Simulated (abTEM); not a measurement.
# High-resolution microscope picture of ZnPt₃ along [001]

ZnPt₃, cubic, space group Pm3̄m (No. 221), with a = 3.930 Å. Simulated picture (abTEM, multislice) for a parallel beam of 300 keV electrons through 12 Å of crystal, with a spherical aberration of 10 µm and a 35 mrad aperture. Underfocus counts as positive. On the right, the intensity at the marked columns in five pictures at separate settings of the focus.

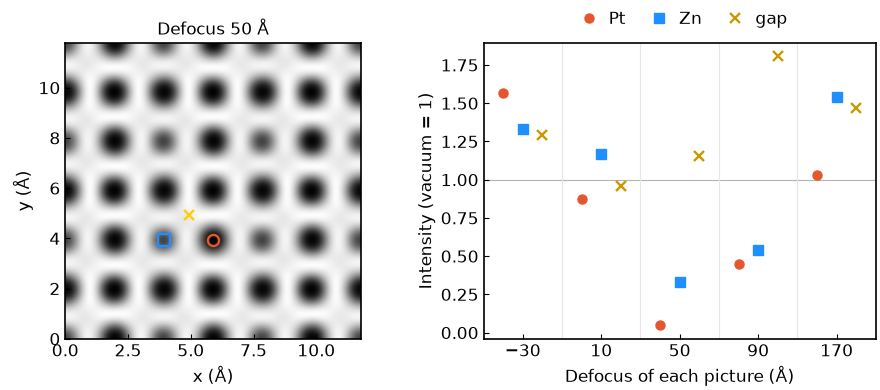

The Pt column is dark at a defocus of 50 Å (0.05 of the vacuum level) and bright at −30 Å (1.57). Whether atoms look dark or bright is a matter of focus, which is why such pictures are read beside a simulation. In the picture shown, the darkest of these places is the Pt column (0.05) and the brightest the gap (1.16). The structure is taken as given: this run doesn't tell whether it is the form that the compound takes at room conditions.

The run (abTEM, HRTEM image, ZnPt3) took 7.4 s on 1 thread of Arm Neoverse N1, shared host.
